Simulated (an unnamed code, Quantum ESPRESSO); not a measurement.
# Pb(100), 5 layers, one monolayer of Si on bridge sites: vacuum level and surface dipole, part 3 of 6

Aim: the work function of each face of Pb(100), 5 layers, one monolayer of Si on bridge sites, and how it moves with functional, pseudopotentials and boundary condition.

Quantum ESPRESSO 7.5; plane-wave DFT, PBE, GBRV ultrasoft pseudopotentials; geometry and cross-check by the unnamed code with PAW datasets.

So far. Step 4 (Electrostatic potential): The vacuum is flat to 0.3 meV/Å, so its level is well defined. Inside the slab the curve depends on the local part of the pseudopotentials; only the vacuum level has a meaning of its own. Step 5 (Planar and running averages): Where the running mean is not flat inside, average.x's window, rounded to the grid, doesn't match the spacings there.

### Step 6. Valence density

The density shows how far the electrons spill into the vacuum.

Contents of rho.in:

```
&inputpp
  prefix = 'scf'
  outdir = './out'
  filplot = 'rho.dat'
  plot_num = 0
/
```

The run is started by

```console
$ OMP_NUM_THREADS=1 mpirun -n 4 pp.x -in rho.in > rho.out
```

Log:

```text
[banner, memory and clock lines left out]
Program POST-PROC v.7.5 starts

          URL

     ./out/scf.save/

     IMPORTANT: XC functional enforced from input :
     Exchange-correlation= PBE
                           (   1   4   3   4   0   0   0)
     Any further DFT definition will be discarded
     Please, verify this is what you really want

     Check: negative core charge=   -0.000006

     negative rho (up, down):  8.312E-02 0.000E+00

     Adding external electric field

     Computed dipole along edir(3) :
        Dipole               -0.1501 Ry au,         -0.3816 Debye
        Dipole field         -0.0008 Ry au,

        Potential amp.        0.0828 Ry
        Total length         52.4286 bohr

     Calling punch_plot, plot_num =   0
     Writing data to file  rho.dat
     Message from routine chdens:
     namelist plot not found or invalid, exiting
```

Numbers from this step:

- electrons by integration: 74.00 e

The valence density, planar mean oscillates, so the rows of the table below give means over windows of 2.49 Å about each position, cut where the curve ends. Its maxima inside the range that stand out by 2 % of the span (Å: e/Å³): 8.4: 0.815, 10.6: 0.814, 13.1: 0.813, 15.7: 0.811, 18.3: 0.810, 20.7: 0.170. Its minima: 9.5: 0.144, 12.0: 0.142, 14.6: 0.121, 17.1: 0.133, 19.8: 0.150.

Mean over planes. Table of valence density, planar mean by z; means over each step:

```csv
z (Å),"valence density, planar mean (e/Å³)"
1.25,0
3.74,8.4e-5
6.23,0.0318
8.71,0.457
11.21,0.461
13.70,0.449
16.19,0.454
18.68,0.459
21.17,0.112
23.66,0.00205
26.15,2.9e-6
```

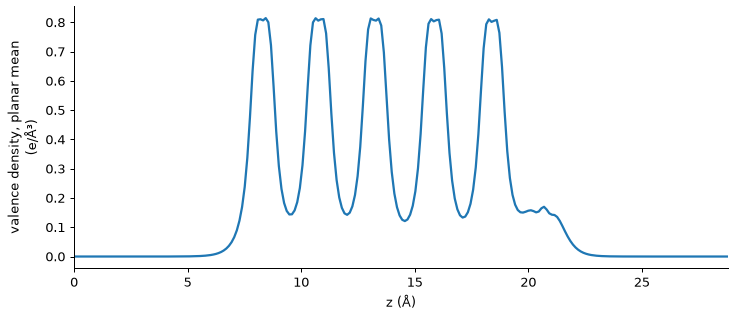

Valence density, planar mean against z.

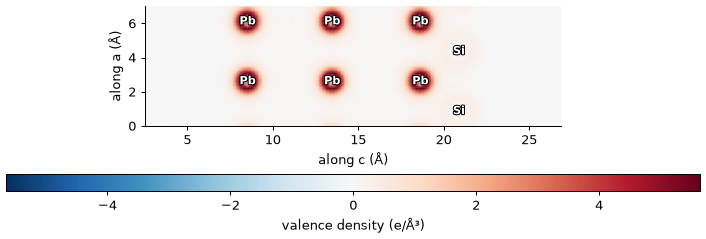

Valence density in the ca plane at fractional y = 0.000, with atoms of Pb and Si within 0.2 Å of it. It is the smooth field of the valence electrons, not physical close to the nuclei. The map starts off the cell's origin, so that atoms lie inside it. The far vacuum is left out of the map.

The density integrates to 74.000 electrons, as the 74 of the input ask.

### Step 7. Projected density of states

projwfc.x splits the states by atom and orbital; the spilling says how much the atomic basis misses.

Contents of pdos.in:

```
&projwfc
  prefix = 'scf'
  outdir = './out'
  filpdos = 'pdos'
  Emin = -4.983
  Emax = 7.017
  DeltaE = 0.1
  ngauss = 0
  degauss = 0.01
/
```

The run is started by

```console
$ OMP_NUM_THREADS=1 mpirun -n 4 projwfc.x -in pdos.in > pdos.out
```

Log:

```text
[banner, memory and clock lines left out]
Program PROJWFC v.7.5 starts

          URL

     ./out/scf.save/

     IMPORTANT: XC functional enforced from input :
     Exchange-correlation= PBE
                           (   1   4   3   4   0   0   0)
     Any further DFT definition will be discarded
     Please, verify this is what you really want

     Check: negative core charge=   -0.000006

     negative rho (up, down):  8.312E-02 0.000E+00

     Adding external electric field

     Computed dipole along edir(3) :
        Dipole               -0.1501 Ry au,         -0.3816 Debye
        Dipole field         -0.0008 Ry au,

        Potential amp.        0.0828 Ry
        Total length         52.4286 bohr

     Gaussian broadening (read from input): ngauss,degauss=   0    0.010000

     Calling projwave ....
     one sub-group per band group will be used

     linear algebra parallelized on   4 procs

  Problem Sizes
  natomwfc =           49
  nx       =           25
  nbnd     =           44
  nkstot   =           34
  npwx     =         2580
  nkb      =          108

     Atomic states used for projection
     (read from pseudopotential files):

     state #   1: atom   1 (Pb ), wfc  1 (l=2 m= 1)
     state #   2: atom   1 (Pb ), wfc  1 (l=2 m= 2)
     state #   3: atom   1 (Pb ), wfc  1 (l=2 m= 3)
     state #   4: atom   1 (Pb ), wfc  1 (l=2 m= 4)
     state #   5: atom   1 (Pb ), wfc  1 (l=2 m= 5)
     state #   6: atom   1 (Pb ), wfc  2 (l=0 m= 1)
     state #   7: atom   1 (Pb ), wfc  3 (l=1 m= 1)
     state #   8: atom   1 (Pb ), wfc  3 (l=1 m= 2)
     state #   9: atom   1 (Pb ), wfc  3 (l=1 m= 3)
     state #  10: atom   2 (Pb ), wfc  1 (l=2 m= 1)
     state #  11: atom   2 (Pb ), wfc  1 (l=2 m= 2)
     state #  12: atom   2 (Pb ), wfc  1 (l=2 m= 3)
     state #  13: atom   2 (Pb ), wfc  1 (l=2 m= 4)
     state #  14: atom   2 (Pb ), wfc  1 (l=2 m= 5)
     state #  15: atom   2 (Pb ), wfc  2 (l=0 m= 1)
     state #  16: atom   2 (Pb ), wfc  3 (l=1 m= 1)
     state #  17: atom   2 (Pb ), wfc  3 (l=1 m= 2)
     state #  18: atom   2 (Pb ), wfc  3 (l=1 m= 3)
     state #  19: atom   3 (Pb ), wfc  1 (l=2 m= 1)
     state #  20: atom   3 (Pb ), wfc  1 (l=2 m= 2)
     state #  21: atom   3 (Pb ), wfc  1 (l=2 m= 3)
     state #  22: atom   3 (Pb ), wfc  1 (l=2 m= 4)
     state #  23: atom   3 (Pb ), wfc  1 (l=2 m= 5)
     state #  24: atom   3 (Pb ), wfc  2 (l=0 m= 1)
     state #  25: atom   3 (Pb ), wfc  3 (l=1 m= 1)
     state #  26: atom   3 (Pb ), wfc  3 (l=1 m= 2)
     state #  27: atom   3 (Pb ), wfc  3 (l=1 m= 3)
     state #  28: atom   4 (Pb ), wfc  1 (l=2 m= 1)
     state #  29: atom   4 (Pb ), wfc  1 (l=2 m= 2)
     state #  30: atom   4 (Pb ), wfc  1 (l=2 m= 3)
     state #  31: atom   4 (Pb ), wfc  1 (l=2 m= 4)
     state #  32: atom   4 (Pb ), wfc  1 (l=2 m= 5)
     state #  33: atom   4 (Pb ), wfc  2 (l=0 m= 1)
     state #  34: atom   4 (Pb ), wfc  3 (l=1 m= 1)
     state #  35: atom   4 (Pb ), wfc  3 (l=1 m= 2)
     state #  36: atom   4 (Pb ), wfc  3 (l=1 m= 3)
     state #  37: atom   5 (Pb ), wfc  1 (l=2 m= 1)
     state #  38: atom   5 (Pb ), wfc  1 (l=2 m= 2)
     state #  39: atom   5 (Pb ), wfc  1 (l=2 m= 3)
     state #  40: atom   5 (Pb ), wfc  1 (l=2 m= 4)
     state #  41: atom   5 (Pb ), wfc  1 (l=2 m= 5)
     state #  42: atom   5 (Pb ), wfc  2 (l=0 m= 1)
     state #  43: atom   5 (Pb ), wfc  3 (l=1 m= 1)
     state #  44: atom   5 (Pb ), wfc  3 (l=1 m= 2)
     state #  45: atom   5 (Pb ), wfc  3 (l=1 m= 3)
     state #  46: atom   6 (Si ), wfc  1 (l=0 m= 1)
     state #  47: atom   6 (Si ), wfc  2 (l=1 m= 1)
     state #  48: atom   6 (Si ), wfc  2 (l=1 m= 2)
     state #  49: atom   6 (Si ), wfc  2 (l=1 m= 3)

[... projections of each state ...]
Lowdin Charges:

     Atom #   1: total charge =  13.9780, s =  1.8458,
     Atom #   1: total charge =  13.9780, p =  2.1387, pz=  0.6655, px=  0.7363, py=  0.7369,
     Atom #   1: total charge =  13.9780, d =  9.9934, dz2=  1.9990, dxz=  1.9988, dyz=  1.9988, dx2-y2=  1.9978, dxy=  1.9991,
     Atom #   2: total charge =  13.9745, s =  1.8314,
     Atom #   2: total charge =  13.9745, p =  2.1521, pz=  0.7194, px=  0.7174, py=  0.7152,
     Atom #   2: total charge =  13.9745, d =  9.9910, dz2=  1.9986, dxz=  1.9980, dyz=  1.9980, dx2-y2=  1.9979, dxy=  1.9985,
     Atom #   3: total charge =  13.9912, s =  1.8326,
     Atom #   3: total charge =  13.9912, p =  2.1672, pz=  0.7303, px=  0.7100, py=  0.7269,
     Atom #   3: total charge =  13.9912, d =  9.9913, dz2=  1.9985, dxz=  1.9982, dyz=  1.9982, dx2-y2=  1.9978, dxy=  1.9986,
     Atom #   4: total charge =  13.9498, s =  1.8394,
     Atom #   4: total charge =  13.9498, p =  2.1183, pz=  0.7143, px=  0.6946, py=  0.7095,
     Atom #   4: total charge =  13.9498, d =  9.9922, dz2=  1.9985, dxz=  1.9985, dyz=  1.9984, dx2-y2=  1.9978, dxy=  1.9989,
     Atom #   5: total charge =  13.9420, s =  1.7198,
     Atom #   5: total charge =  13.9420, p =  2.2350, pz=  0.8033, px=  0.7376, py=  0.6942,
     Atom #   5: total charge =  13.9420, d =  9.9871, dz2=  1.9975, dxz=  1.9943, dyz=  1.9986, dx2-y2=  1.9977, dxy=  1.9990,
     Atom #   6: total charge =   4.0218, s =  1.7709,
     Atom #   6: total charge =   4.0218, p =  2.2509, pz=  0.8155, px=  0.6948, py=  0.7406,
     Atom #   6: total charge =   4.0218, d =  0.0000, dz2=  0.0000, dxz=  0.0000, dyz=  0.0000, dx2-y2=  0.0000, dxy=  0.0000,
     Spilling Parameter:   0.0019
```

Numbers from this step:

```
spilling of the projection : 0.0019
```

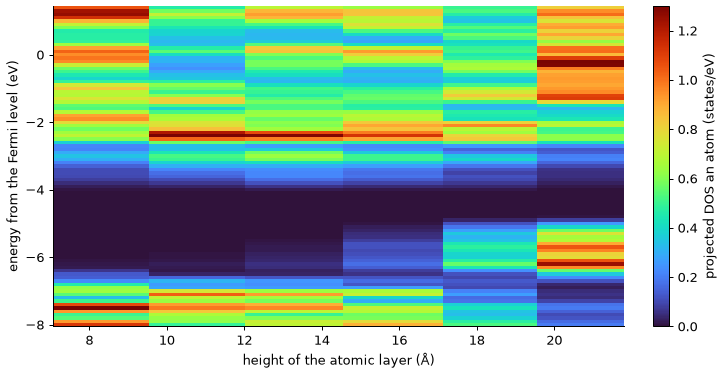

Projected DOS an atom over height of the atomic layer and energy from the Fermi level. Columns are the atomic layers from the bottom up.

The atomic orbitals miss 0.2 % of the occupied states; for empty states the projections can miss much more.

### Step 8. SCF with pw.x: open boundaries by the effective screening medium

The effective screening medium with bc1 puts vacuum on both sides and removes the images along the normal. The slab must sit about z = 0, symmetry is kept, and the .esm1 file holds the planar potential.

Contents of esm.in:

```
&control
  prefix = 'esm'
  outdir = './out'
  pseudo_dir = './pseudo'
  calculation = 'scf'
  tprnfor = .true.
/
&system
  ibrav = 0
  nat = 6
  ntyp = 2
  ecutwfc = 40
  ecutrho = 200
  occupations = 'smearing'
  smearing = 'mv'
  degauss = 0.02
  assume_isolated = 'esm'
  esm_bc = 'bc1'
/
&electrons
  conv_thr = 1e-07
  mixing_beta = 0.4
  electron_maxstep = 120
  mixing_mode = 'local-TF'
/
ATOMIC_SPECIES
  Pb  207.2000  pb_pbe_v1.uspp.F.UPF
  Si  28.0850  si_pbe_v1.uspp.F.UPF
CELL_PARAMETERS angstrom
  3.50017856690000 0.00000000000000 0.00000000000000
  0.00000000000000 3.50017856690000 0.00000000000000
  0.00000000000000 0.00000000000000 28.90000000000000
ATOMIC_POSITIONS crystal
  Pb  0.000000000000 0.000000000000 -0.214070596816
  Pb  0.500000000000 0.500000000000 -0.128430458416
  Pb  0.000000000000 0.000000000000 -0.042790319916
  Pb  0.500000000000 0.500000000000 0.047669947421
  Pb  0.000000000000 0.000000000000 0.135766516737
  Si  0.500000000000 0.000000000000 0.214070596816
K_POINTS automatic
  8 8 1 0 0 0
```

The run is started by

```console
$ OMP_NUM_THREADS=1 mpirun -n 4 pw.x -nk 4 -in esm.in > esm.out
```

Log:

```text
[banner, memory and clock lines left out]
Program PWSCF v.7.5 starts
[citation notice left out]

[...]
Message from routine setup:
[...]
bravais-lattice index     =            0
     lattice parameter (alat)  =       6.6144  a.u.
     unit-cell volume          =    2389.3229 (a.u.)^3
     number of atoms/cell      =            6
     number of atomic types    =            2
     number of electrons       =        74.00
     number of Kohn-Sham states=           44
     kinetic-energy cutoff     =      40.0000  Ry
     charge density cutoff     =     200.0000  Ry
     scf convergence threshold =      1.0E-07
     mixing beta               =       0.4000
     number of iterations used =            8  local-TF  mixing
     Exchange-correlation= SLA  PW   PBE  PBE
                           (   1   4   3   4   0   0   0)

     Effective Screening Medium Method
     Boundary Conditions: Vacuum-Slab-Vacuum
     total charge in unit cell        =   0.0000
     grid points for fit at edges     =        4

[...]
PseudoPot. # 1 for Pb read from file:
     ./pseudo/pb_pbe_v1.uspp.F.UPF
     Pseudo is Ultrasoft + core correction, Zval = 14.0
     Generated by new atomic code, or converted to UPF format
     Using radial grid of  899 points,  6 beta functions with:
                l(1) =   0
                l(2) =   0
                l(3) =   1
                l(4) =   1
                l(5) =   2
                l(6) =   2
     Q(r) pseudized with  6 coefficients,  rinner =    1.000   1.000   1.000
                                                       1.000   1.000

     PseudoPot. # 2 for Si read from file:
     ./pseudo/si_pbe_v1.uspp.F.UPF
     Pseudo is Ultrasoft + core correction, Zval =  4.0
     Generated by new atomic code, or converted to UPF format
     Using radial grid of  899 points,  6 beta functions with:
                l(1) =   0
                l(2) =   0
                l(3) =   1
                l(4) =   1
                l(5) =   2
                l(6) =   2
     Q(r) pseudized with  8 coefficients,  rinner =    0.900   0.900   0.900
                                                       0.900   0.900

     atomic species   valence    mass     pseudopotential
     Pb               14.00   207.20000     Pb( 1.00)
     Si                4.00    28.08500     Si( 1.00)

      4 Sym. Ops. (no inversion) found

[...]
number of k points=    25  Marzari-Vanderbilt smearing, width (Ry)=  0.0200
[...]
Dense  grid:   113973 G-vectors     FFT dimensions: (  30,  30, 250)

     Smooth grid:    81627 G-vectors     FFT dimensions: (  27,  27, 225)

     Check: negative core charge=   -0.000007

     Initial potential from superposition of free atoms

     starting charge      73.9876, renormalised to      74.0000

     negative rho (up, down):  7.816E-02 0.000E+00
     Starting wfcs are   49 randomized atomic wfcs

     Self-consistent Calculation

     iteration #  1     ecut=    40.00 Ry     beta= 0.40
     Davidson diagonalization with overlap
     ethr =  1.00E-02,  avg # of iterations =  1.1

     Threshold (ethr) on eigenvalues was too large:
     Diagonalizing with lowered threshold

     Davidson diagonalization with overlap
     ethr =  6.03E-04,  avg # of iterations =  6.4

     negative rho (up, down):  7.743E-02 0.000E+00

     total energy              =    -830.18794015 Ry
     estimated scf accuracy    <       0.40418945 Ry

     iteration #  2     ecut=    40.00 Ry     beta= 0.40
[...]
negative rho (up, down):  7.675E-02 0.000E+00

[...]
total energy              =    -830.18645135 Ry
     estimated scf accuracy    <       0.15096718 Ry

     iteration #  3     ecut=    40.00 Ry     beta= 0.40
[...]
c_bands:  1 eigenvalues not converged
[...]
negative rho (up, down):  7.705E-02 0.000E+00

[...]
total energy              =    -830.19608525 Ry
     estimated scf accuracy    <       0.02371689 Ry

     iteration #  4     ecut=    40.00 Ry     beta= 0.40
[...]
c_bands:  1 eigenvalues not converged
     c_bands:  2 eigenvalues not converged
[...]
negative rho (up, down):  7.681E-02 0.000E+00

[...]
total energy              =    -830.20737575 Ry
     estimated scf accuracy    <       0.04170894 Ry

     iteration #  5     ecut=    40.00 Ry     beta= 0.40
[...]
c_bands:  2 eigenvalues not converged
[...]
negative rho (up, down):  7.596E-02 0.000E+00

[...]
total energy              =    -830.20703908 Ry
     estimated scf accuracy    <       0.01307040 Ry

     iteration #  6     ecut=    40.00 Ry     beta= 0.40
[...]
c_bands:  1 eigenvalues not converged
[...]
negative rho (up, down):  7.582E-02 0.000E+00

[...]
total energy              =    -830.20855738 Ry
     estimated scf accuracy    <       0.02196359 Ry

[...]
iteration # 26     ecut=    40.00 Ry     beta= 0.40
[...]
c_bands:  1 eigenvalues not converged
     c_bands:  1 eigenvalues not converged
[...]
negative rho (up, down):  8.056E-02 0.000E+00

[...]
total energy              =    -830.20941886 Ry
     estimated scf accuracy    <       0.00000102 Ry

     iteration # 27     ecut=    40.00 Ry     beta= 0.40
[...]
c_bands:  1 eigenvalues not converged
     c_bands:  5 eigenvalues not converged
     c_bands:  1 eigenvalues not converged
[...]
negative rho (up, down):  8.046E-02 0.000E+00

[...]
total energy              =    -830.20939781 Ry
     estimated scf accuracy    <       0.00000630 Ry

     iteration # 28     ecut=    40.00 Ry     beta= 0.40
[...]
negative rho (up, down):  8.045E-02 0.000E+00

[...]
total energy              =    -830.20937807 Ry
     estimated scf accuracy    <       0.00000023 Ry

     iteration # 29     ecut=    40.00 Ry     beta= 0.40
[...]
c_bands:  5 eigenvalues not converged
     c_bands:  1 eigenvalues not converged
[...]
negative rho (up, down):  8.048E-02 0.000E+00

[...]
End of self-consistent calculation

          k = 0.0000 0.0000 0.0000 ( 10253 PWs)   bands (ev):

   -21.5420 -21.4991 -21.4462 -21.4337 -21.3892 -21.3829 -21.3548 -21.3513
   -21.3382 -21.2899 -21.2894 -21.2583 -21.2473 -21.2373 -21.2154 -21.2116
   -21.2109 -21.1667 -21.1147 -21.1070 -21.1056 -21.0560 -20.9523 -20.9521
   -20.9376 -15.7475 -15.2596 -14.4517 -13.4364 -12.0662 -10.6630  -6.9650
    -5.6430  -3.9433  -2.3552  -2.0693  -2.0552  -1.7995  -1.7435  -0.9674
    -0.8773  -0.8723  -0.1542   0.1912

          k = 0.0000 0.1250 0.0000 ( 10245 PWs)   bands (ev):

   -21.5167 -21.4757 -21.4260 -21.4145 -21.3779 -21.3654 -21.3550 -21.3480
   -21.3334 -21.2980 -21.2925 -21.2571 -21.2513 -21.2341 -21.2216 -21.2090
   -21.2057 -21.1729 -21.1290 -21.1262 -21.1027 -21.0492 -20.9684 -20.9529
   -20.9466 -15.5500 -15.0728 -14.2772 -13.2822 -11.9559 -10.5457  -6.7755
    -5.6248  -4.3051  -3.4749  -2.9851  -2.7952  -2.2190  -1.9229  -1.5827
    -1.2364  -0.8712  -0.6862  -0.3064

[...]
the Fermi energy is    -4.2684 ev

!    total energy              =    -830.20936308 Ry
     estimated scf accuracy    <       0.00000009 Ry
     smearing contrib. (-TS)   =      -0.00101593 Ry
     internal energy E=F+TS    =    -830.20834715 Ry

     The total energy is F=E-TS. E is the sum of the following terms:
     one-electron contribution =   13151.69628217 Ry
     hartree contribution      =   -6561.72157402 Ry
     xc contribution           =    -320.91035445 Ry
     ewald contribution        =   -7099.27270085 Ry

     convergence has been achieved in  29 iterations

     negative rho (up, down):  8.048E-02 0.000E+00

     Forces acting on atoms (cartesian axes, Ry/au):

     atom    1 type  1   force =     0.00000000    0.00000000    0.00491805
     atom    2 type  1   force =     0.00000000    0.00000000   -0.01351273
     atom    3 type  1   force =     0.00000000    0.00000000    0.00839010
     atom    4 type  1   force =     0.00000000    0.00000000    0.00144790
     atom    5 type  1   force =     0.00000000    0.00000000   -0.00018436
     atom    6 type  2   force =     0.00000000    0.00000000   -0.00103964

     Total force =     0.016745     Total SCF correction =     0.001351

[...]
```

Numbers from this step:

* free energy: -11295.5738 eV
* Fermi energy: -4.268 eV
* vacuum line at the lower end of the cell, over the Fermi level: 3.678 eV
* vacuum line at the upper end of the cell, over the Fermi level: 4.859 eV

The potential energy, planar mean oscillates, so the rows of the table below give means over windows of 2.54 Å about each position, cut where the curve ends. Its maxima inside the range that stand out by 2 % of the span (Å: eV): -5.0: -0.0677, -2.4: -0.163, 0.1: 0.493, 2.7: 0.440, 5.2: 0.508. Its minima: -6.1: -13.4, -3.7: -13.6, -1.3: -13.6, 1.4: -13.7, 3.9: -13.4, 6.1: -7.05.

Electrostatic potential energy of an electron; zero at the Fermi level. The potential energy, planar mean by z; means over each step:

```csv
z (Å),"potential energy, planar mean (eV)"
-13.18,3.68
-10.64,3.67
-8.10,2.18
-5.56,-6.53
-3.02,-6.69
-0.48,-6.10
2.06,-6.28
4.60,-6.07
7.14,0.161
9.68,4.84
12.22,4.86
```

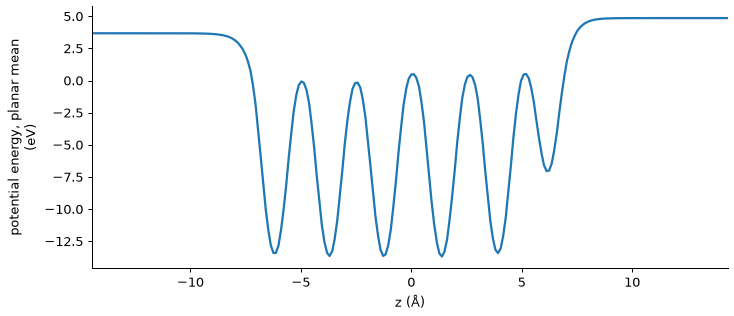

Potential energy, planar mean against z.

The vacuum levels are read from the outermost 0.7 Å of the cell on either side.

The run needed 29 iterations to bring the estimated error under 1e-07 Ry; the largest force on any atom, held or free, is 0.35 eV/Å.

The upper level is 4.859 eV against 4.855 eV from the periodic run.

(Part 3 of 6 ends here.)

[Logs are printed without paths, hosts, clocks, repeated set-up lines and the standing remarks that a program may print on its own settings, such as how far it seeks lower states.]

[Hosts, paths, dates, database ids (printed as entryN), source tags and the programs' standing remarks are cut or masked in the printed files.]

[Maps of the electrostatic potential energy from the unnamed code leave out the sawtooth potential of an applied field or a dipole correction, so their vacuum need not be flat; planar profiles and work functions include it.]
